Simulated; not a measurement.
# Angle-resolved view of WS2 on MoS2, part 3 of 3

Aim: the bands of WS2 on MoS2, sorted by sheet, and how their edges line up. Spin–orbit coupling is left out of the bands unless a step names it.

DFT, PBE, plane-wave PAW, default files, scalar-relativistic.

So far, gap on the k-mesh (eV): step 2 (relaxing the atoms) 1.41.

**3. Bands by sheet (continued)**

Regions along c: top from 11.7 to 23.3 Å, bottom from 0.0 to 11.7 Å.

States with weight above 0.08 nearest the zero at K of the zone, within the window kept, -5.3 to 2.9 eV (levels that the program groups as degenerate share a row):

| E (eV) | weight, total | weight, top | weight, bottom |
| --- | --- | --- | --- |
| -3.84 | 1.00 | 0.31 | 0.69 |
| -3.43 | 1.00 | 0.93 | 0.07 |
| -3.25 | 1.00 | 0.07 | 0.93 |
| -2.73 | 1.00 | 0.52 | 0.48 |
| -2.35 | 1.00 | 0.47 | 0.53 |
| -0.35 | 1.00 | 0.01 | 0.99 |
| -0.13 | 1.00 | 0.99 | 0.01 |
| 1.41 | 1.00 | 0.00 | 1.00 |
| 1.79 | 1.00 | 1.00 | 0.00 |
| 2.65 | 1.00 | 0.09 | 0.91 |

States with weight above 0.08 nearest the zero at Γ of the zone, within the window kept, -5.3 to 2.9 eV (levels that the program groups as degenerate share a row):

| E (eV) | weight, total | weight, top | weight, bottom |
| --- | --- | --- | --- |
| -2.94 | 2.00 | 0.10 | 1.90 |
| -2.63 | 1.00 | 0.58 | 0.41 |
| -1.90 | 1.00 | 0.41 | 0.58 |
| -1.81 | 2.00 | 0.00 | 2.00 |
| -1.70 | 2.00 | 2.00 | 0.00 |
| -0.52 | 1.00 | 0.36 | 0.64 |
| 0.00 | 1.00 | 0.64 | 0.36 |
| 2.48 | 2.00 | 0.01 | 1.99 |
| 2.71 | 2.00 | 0.09 | 1.91 |
| 2.82 | 2.00 | 1.93 | 0.07 |

States with weight above 0.08 nearest the zero at M of the zone, within the window kept, -5.3 to 2.9 eV (levels that the program groups as degenerate share a row):

| E (eV) | weight, total | weight, top | weight, bottom |
| --- | --- | --- | --- |
| -3.51 | 1.00 | 0.09 | 0.91 |
| -2.52 | 1.00 | 0.56 | 0.44 |
| -2.10 | 1.00 | 0.44 | 0.56 |
| -1.35 | 1.00 | 0.95 | 0.05 |
| -1.27 | 1.00 | 0.05 | 0.95 |
| -1.13 | 1.00 | 0.69 | 0.31 |
| -0.90 | 1.00 | 0.31 | 0.69 |
| 1.98 | 1.00 | 0.00 | 1.00 |
| 2.48 | 1.00 | 0.01 | 0.99 |
| 2.83 | 1.00 | 1.00 | 0.00 |

The largest force component on a free atom is 0.113 eV/Å. The relaxation held a dispersion term that this run leaves out, so the two needn't agree; the term doesn't enter the levels.

**4. Another try**

In this try the input is made faulty on purpose, to show what that does.

This step: DFT, PBE, plane-wave PAW, default files, scalar-relativistic; changed: hamiltonian.hubbard = {"sites": [{"species": "Mo", "l": "d", "u_eff": 20.0}]}, scf.max_iter = 75.

Input file input.yaml:

```yaml
crystal:
  lattice:
    - [3.159, 0.0, 0.0]
    - [-1.5795, 2.7357742506, 0.0]
    - [0.0, 0.0, 23.3615070246]
  atoms:
    - { symbol: S, position: [0.0, 0.0, 0.7094353518] }
    - { symbol: W, position: [0.6666666667, 0.3333333333, 0.6419726949] }
    - { symbol: S, position: [0.0, 0.0, 0.5745825496] }
    - { symbol: S, position: [0.0, 0.0, 0.4236038849] }
    - { symbol: Mo, position: [0.6666666667, 0.3333333333, 0.3566636807] }
    - { symbol: S, position: [0.0, 0.0, 0.289646055] }
kpoints:
  mp_grid: { grid: [12, 12, 1] }
scf:
  occupations: { method: fermi_dirac, width: 0.02 }
  n_extra_bands: 8
  max_iter: 75
hamiltonian:
  xc: pbe
  pseudopotentials: { kind: paw }
  hubbard: { sites: [{ species: Mo, l: d, u_eff: 20.0 }] }
output:
  forces: true
  write_potential: true
  volumetric_format: []
  dos:
    projected: true
    de: 0.05
    e_range: [-30, 12]
    method: { smearing: { sigma: 0.12, scheme: gaussian } }
efield:
  axis: 3
  dipole_correction: true
```

The run is started by

```console
$ dft run input.yaml --threads 4 --pin off --max-ram 12288MiB --backend cpu --events-out ev --progress --plain --runs-dir out
```

Numbers of over 12 decimals in the logs are rounded to 6 here.

What it wrote:

```text
S: projections on atomic orbitals take those of the free atom [Ne] 3s2 3p4, of charge +0.00 (hamiltonian.pseudopotentials.projection_atoms); the dataset's partial waves leave at most 1.6e-7 of an orbital's norm unspanned inside its sphere
W: projections on atomic orbitals take those of the free atom [Kr 4d10 4f14] 5s2 5p6 5d4 6s2, of charge +0.00 (hamiltonian.pseudopotentials.projection_atoms); the dataset's partial waves leave at most 6.5e-5 of an orbital's norm unspanned inside its sphere
Mo: projections on atomic orbitals take those of the free atom [Ar 3d10] 4s2 4p6 4d5 5s1, of charge +0.00 (hamiltonian.pseudopotentials.projection_atoms); the dataset's partial waves leave at most 6.0e-6 of an orbital's norm unspanned inside its sphere
[...]
Crystal: 6 atoms, lattice volume = 201.897 Å³
Basis set: ecut = 420 eV, 3883 PW (Γ), exchange–correlation on 48×48×320 points (8 copies of the dense FFT grid, shifted against one another)
Bands: 34, of which v1, the nominal top of the filled ones, is band 26 counted from 1 (25 counted from 0)
Symmetry: 6 space group operations
[...]
k-points: 19 of 144 (time reversal used)
[...]
SCF iter   1: F=—  HF=-18931.048229 eV  |F-HF|=—  |Δ(HF+E_count)|=         —  Δρ=5.17e-2  dr2=7.75e0  ethr=3.10e-3  p=-0.000 e·Å  D=-2.65e-7 V/Å  ΔV_dip=0.00 eV  dr2_dipole=5.47e-5  V_vac-E_F(+/−)=5.46/5.46 eV  ⟨swp⟩=10.3  Hψ=3731  notcnv=0
[...]
SCF iter  36: F=-18933.440286 eV  HF=-18933.440286 eV  |F-HF|=1.33e-8  |Δ(HF+E_count)|=   1.23e-8  Δρ=2.35e-6  dr2=2.66e-8  ethr=1.92e-10  p=0.002 e·Å  D=1.41e-3 V/Å  ΔV_dip=-0.03 eV  dr2_dipole=1.91e-9  V_vac-E_F(+/−)=5.18/5.22 eV  ⟨swp⟩=20.5  Hψ=6137  notcnv=0
SCF 1 converged in 36 iterations: F = -18933.440286 eV  dr2 = 2.66e-8
[...]
SCF converged after 36 iterations
Free energy (F): -18933.440286 eV
[...]
Internal energy: -18933.440286 eV  (E = F + TS)
E sigma→0 (E₀):  -18933.440286 eV
Fermi energy:    3.623055 eV
Dipole field:    D = 0.001349 V/Å  (p = 0.001505 e·Å, saw-weighted, corrected)
Work function:   Φ+ = 5.1845 eV   Φ− = 5.2160 eV
[...]
--- Forces (eV/Å), atoms counted from 1 ---
  atom   1  S      0.00000000     0.00000000     0.11033846
  atom   2  W      0.00000000    -0.00000000     0.05348079
  atom   3  S      0.00000000     0.00000000    -0.00964721
  atom   4  S     -0.00000000     0.00000000     1.83473327
  atom   5  Mo    -0.00000000     0.00000000    -0.03376854
  atom   6  S      0.00000000     0.00000000    -1.95515137
  max |Σ_I F_I| component: 1.46e-5 eV/Å
--- Band table (eV; the first three rows and the last of 19) ---
  k-point 0: bands = [... 22 lower, 1.5454, 2.8357, 2.8357, 3.0720, 4.8736, 4.8736, 6.0555, 6.0555, ... 4 higher]
  k-point 1: bands = [... 22 lower, 1.8027, 2.3731, 2.7820, 3.0159, 4.6156, 5.0331, 5.9084, 5.9591, ... 4 higher]
  k-point 2: bands = [... 22 lower, 1.4263, 1.8750, 2.6303, 2.7436, 4.3166, 5.4085, 5.5042, 5.8625, ... 4 higher]
  k-point 18: bands = [... 22 lower, 0.0632, 0.1273, 0.7561, 3.1135, 4.9114, 5.0360, 6.4038, 6.5173, ... 4 higher]
Occupation matrices written to <dir>
```

Elapsed: 12 s, on 4 threads of Arm Neoverse V1, shared host; peak memory 0.57 GiB; 48 s of CPU time.

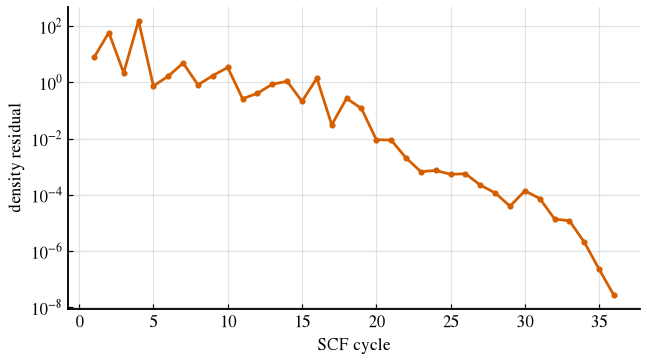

Residual by cycle in this run.

The run finished. A setting was moved off its sound value on purpose, so it serves as a test and not as the result.

The fault put into the input: an enormous or negative U (hamiltonian.hubbard).

The two runs compared:

| quantity | this run | sound run | difference |
| --- | --- | --- | --- |
| Fermi energy (eV) | 3.6231 | 3.8399 | -0.217 |
| gap on the k-mesh (eV) | 1.0564 | 1.4069 | -0.350 |
| share of occupied states in no projected shell (of the occupied states in the window) | 0.0123 | 0.0118 | 5.0e-4 |
| ionisation potential, upper face (eV) | 5.6933 | 5.5644 | 0.129 |
| upper vacuum level less the lowest empty level (Kohn–Sham affinity) (eV) | 4.6369 | 4.1575 | 0.479 |
| ionisation potential, lower face (eV) | 5.7262 | 5.583 | 0.143 |

One result that differs is the gap on the k-mesh, 1.06 eV against 1.41 eV.

**5. Outcome**

- least gap of the main run, on its meshes and path: 1.41 eV
- ionisation potential, upper and lower face: 5.56 and 5.58 eV
- strongest listed peak within 13 eV of the zero, at 1486.7 eV: 12.7 eV binding, mostly S 3s
- strongest listed peak within 13 eV of the zero, at 21.2 eV: 3.6 eV binding, led by S 3p
- W 5d centre of the filled part: -3.90 eV (4.9 states an atom)

In words: WS2 on MoS2 has a gap of 1.41 eV. The valence top lies on both sheets and the conduction bottom on MoS2, so the sheets' states mix at an edge. Spin–orbit coupling, left out in this run, lifts the valence top at K by tenths of an eV in such sheets and can change this order. At 21.2 eV the valence spectrum has its highest listed peaks within 10.8 eV at 1.0 eV (W 5d), 2.2 eV (S 3p), 3.6 eV (mixed, S 3p leading), 4.5 eV (mixed, S 3p leading) and 5.7 eV (mixed, S 3p leading). At 1486.7 eV the valence spectrum has its highest listed peaks within 13 eV at 1.0 eV (W 5d), 2.2 eV (mixed, W 5d leading), 3.6 eV (mixed, W 5d leading), 4.5 eV (mixed, W 5d leading) and 12.7 eV (S 3s). The shell named is the one with most of the intensity, cross sections included, not always the one with most states there. In the main run, from 1486.7 eV towards hard X-rays the S 3s share grows by 18 points, as its cross section falls more slowly with photon energy than those of the shells it gains on. Spin–orbit coupling is left out, which matters for the heavy atoms here. Semilocal Kohn–Sham gaps are too small.

[Logs are printed without paths, hosts, clocks, repeated set-up lines and the standing remarks that a program may print on its own settings, such as how far it seeks lower states.]

[Hosts, paths, dates, database ids (printed as entryN), source tags and the programs' standing remarks are cut or masked in the printed files.]

[Maps of the electrostatic potential energy from the program leave out the sawtooth potential of an applied field or a dipole correction, so their vacuum need not be flat; work functions include it.]
